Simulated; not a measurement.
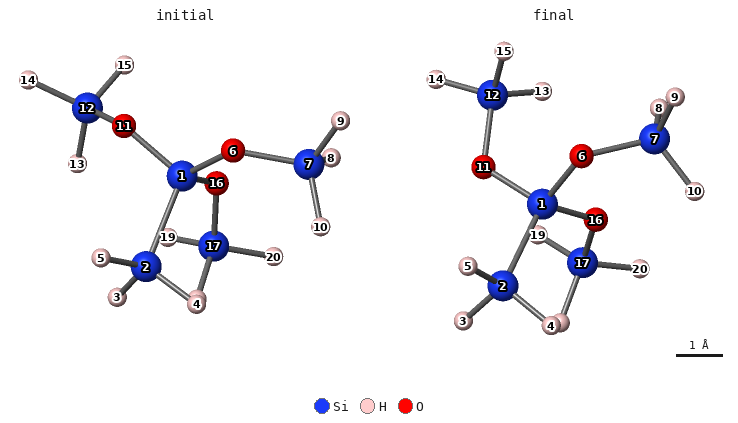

The structure of Si5H12O3 before (left) and after (right) a relaxation, at one scale.

The picture is a ball-and-stick view, seen at a tilt.

The run prepares the start of a later molecular dynamics calculation, from a guessed geometry.

Theory: RKS CAM-B3LYP-D4/STO-3G.

Input file:
```yaml
crystal:
  periodic: [false, false, false]
  atoms:
    - { symbol: Si, position_ang: [0.0, 0.0, 0.0] }
    - { symbol: Si, position_ang: [0.0, 0.0, 2.22] }
    - { symbol: H, position_ang: [-1.3148, -0.4067, 2.7074] }
    - { symbol: H, position_ang: [1.0096, -0.9353, 2.7074] }
    - { symbol: H, position_ang: [0.3052, 1.342, 2.7074] }
    - { symbol: O, position_ang: [1.5842, 0.0, -0.5594] }
    - { symbol: Si, position_ang: [2.4906, -1.3762, -0.8866] }
    - { symbol: H, position_ang: [1.6598, -2.3521, -1.5857] }
    - { symbol: H, position_ang: [3.6318, -1.0202, -1.7249] }
    - { symbol: H, position_ang: [2.9691, -1.9538, 0.366] }
    - { symbol: O, position_ang: [-0.7913, 1.3709, -0.5594] }
    - { symbol: Si, position_ang: [-2.4002, 1.4263, -1.0396] }
    - { symbol: H, position_ang: [-3.2124, 0.6421, -0.1138] }
    - { symbol: H, position_ang: [-2.862, 2.8114, -1.0378] }
    - { symbol: H, position_ang: [-2.5267, 0.8736, -2.385] }
    - { symbol: O, position_ang: [-0.7913, -1.3709, -0.5594] }
    - { symbol: Si, position_ang: [-1.673, -2.4329, 0.3983] }
    - { symbol: H, position_ang: [-1.2634, -2.287, 1.792] }
    - { symbol: H, position_ang: [-3.0964, -2.1323, 0.2761] }
    - { symbol: H, position_ang: [-1.4264, -3.8036, -0.0398] }
basis:
  gaussian: { orbitals: STO-3G }
hamiltonian:
  xc: cam_b3lyp
  dispersion: d4
relax:
  f_tol: 0.02
  max_steps: 40
```

Launched with:
```bash
dft run input.yaml --threads 1 --pin off --max-ram 2048MiB --backend cpu --events-out ev --progress --plain --runs-dir out
```

Question: What changed between the two?

Answer: The relaxation stopped without meeting its thresholds, so the last structure isn't shown to be converged. It used up its limit of 40 steps. The atom that moves furthest after the best rigid fit is H13 (2.62 Å). Largest moves by element: H 2.62 Å, O 1.10 Å, Si 0.94 Å. Near-neighbour distances that change, for instance: Si1–Si2 2.220 → 2.263 Å, Si12–H14 1.460 → 1.440 Å, Si12–H13 1.460 → 1.445 Å, Si1–O11 1.679 → 1.672 Å. Among the angles between lasting bonds that change: O6–Si1–O16 109.5° → 100.3°, Si1–O6–Si7 125.0° → 118.1°, Si2–Si1–O16 109.5° → 116.2°. Among other motions, groups turn about Si1–O11 by about 95°, Si1–O16 by about 50°, O16–Si17 by about 35°. After 37 accepted moves (39 points after the start) the energy has fallen by 60.2 kJ/mol. Largest force component: 1.3 eV/Å at the start, 0.03 eV/Å at the end. The line search rejected the trial steps at points 32, 38 of the run, counted from 0. The forces were under the threshold at step 23 (counted from 0), but the run went on from there. Cost: 4.8 min on 1 thread of Intel(R) Xeon(R) Platinum 8488C (Sapphire Rapids), on a shared host, peak memory 0.31 GiB.

Limits of the set-up: STO-3G is a minimal basis, so the numbers are rough.
